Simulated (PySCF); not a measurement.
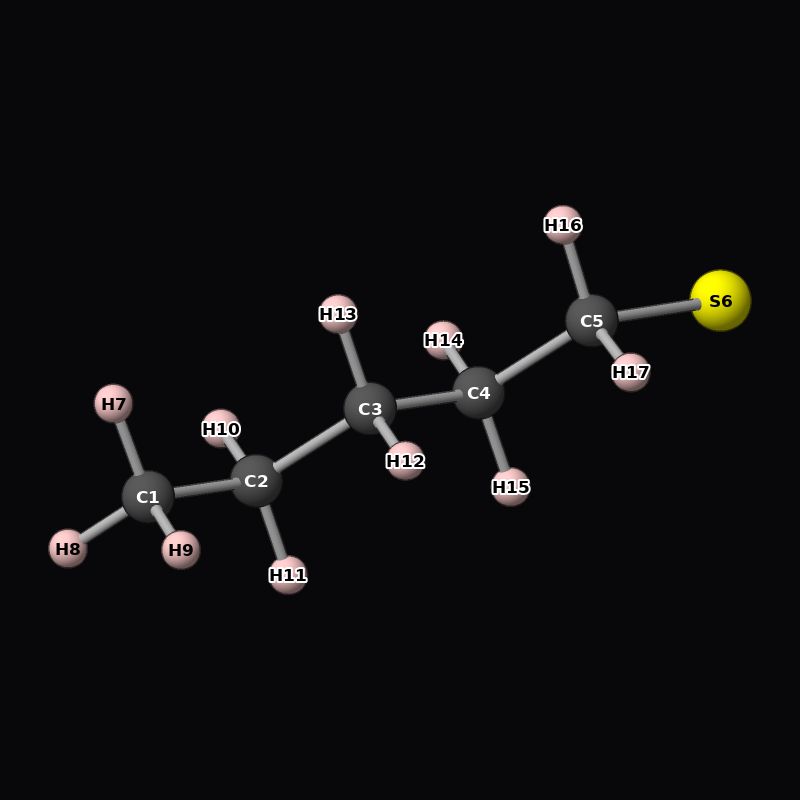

The questions are on Mulliken spin populations. The species is neutral and a spin doublet. The geometry was computed by an optimisation with GFN2-xTB. No frequency run is at hand to confirm it as a minimum. Method: UKS B3LYP, pcH-1 on C H S, non-relativistic (PySCF 2.14.0).

Question: Which atom carries the largest spin population?

Answer: S6 (0.98 e).

Question: Which atom has the lowest spin population?

Answer: C5 (−0.04 e); a negative value comes from spin polarisation.

Give the Mulliken spin populations atom by atom.

```json
{"atom": "C1", "value (e)": "0.00"}
{"atom": "C2", "value (e)": "0.00"}
{"atom": "C3", "value (e)": "0.00"}
{"atom": "C4", "value (e)": "0.00"}
{"atom": "C5", "value (e)": "−0.04"}
{"atom": "S6", "value (e)": "0.98"}
{"atom": "H7", "value (e)": "0.00"}
{"atom": "H8", "value (e)": "0.00"}
{"atom": "H9", "value (e)": "0.00"}
{"atom": "H10", "value (e)": "0.00"}
{"atom": "H11", "value (e)": "0.00"}
{"atom": "H12", "value (e)": "0.00"}
{"atom": "H13", "value (e)": "0.00"}
{"atom": "H14", "value (e)": "0.00"}
{"atom": "H15", "value (e)": "0.00"}
{"atom": "H16", "value (e)": "0.03"}
{"atom": "H17", "value (e)": "0.03"}
```

The run warned: orbitally degenerate or nearly so: second-order g, spin-orbit hyperfine and D do not apply.

Mulliken values depend strongly on the basis set.

Timing: the PySCF run behind this (17 atoms in its input) needed 1.7 min (wall time) on one thread of Arm Neoverse N1, with a peak memory of 0.96 GiB. The host was shared, so the time is rough.
